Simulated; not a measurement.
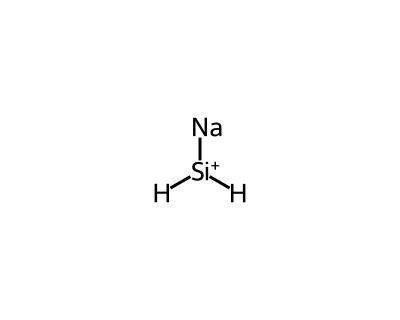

The drawing above gives the connectivity. The species has charge +1 and is a spin singlet. The computed structure is the end point of a PBE0-D4/def2-TZVP optimisation. No frequency run is at hand to confirm it as a minimum.

Describe the 3D structure.

Formula H2NaSi(+). As SMILES it reads `[Na][SiH2+]`. Among its groups: Si–H bond. All atoms lie on one plane. Coordination: 1 Si trigonal planar.

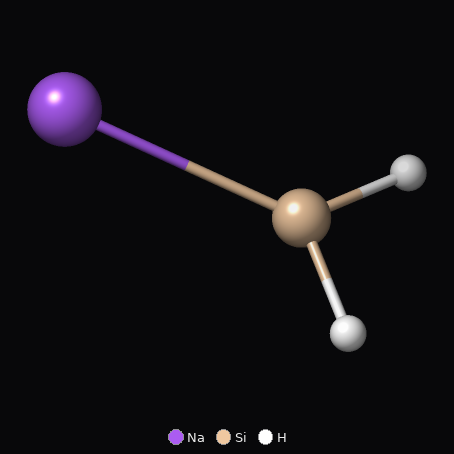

Time and hardware: the PBE0-D4/def2-TZVP relaxation behind this (4 atoms in its input) took 4.8 s (wall time) on 2 threads of Arm Neoverse V2. The host was shared, and the program was a development build.
